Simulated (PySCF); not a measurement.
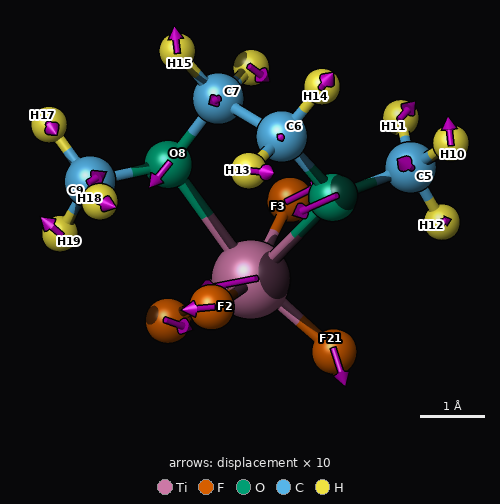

A relaxation of C4H10F4O2Ti. The starting structure is drawn faded, the final one solid; purple arrows show the displacements, 10 times their true length. The two geometries are superimposed by the best rigid fit.

A ball-and-stick model, seen at a tilt.

The start comes from GFN2-xTB. Its atoms were then displaced at random by about 0.03 Å.

All numbers below come from PBE0-D3(BJ)/def2-SVP geometry optimisation, gas phase in PySCF 2.14.0, density-fitted response routines. 

What happened in the run?

Answer. The energy falls by 1.037 eV in 12 geometry steps. The atom that moves furthest after the best rigid fit is the Ti atom (0.13 Å). Largest moves by element: Ti 0.13 Å, O 0.10 Å, H 0.08 Å, F 0.08 Å, C 0.05 Å. Among the contacts that change: F–Ti 1.873 → 1.741 Å, F–Ti 1.637 → 1.741 Å, C–O 1.500 → 1.415 Å, F–Ti 1.716 → 1.788 Å. Among the angles between lasting bonds that change: O–C–H 102.3° → 109.7°, F–Ti–F 93.7° → 100.3°, F–Ti–O 83.6° → 77.9°. Cost: 4.1 min on 2 threads of Intel(R) Xeon(R) Platinum 8559C, with other jobs on the host.
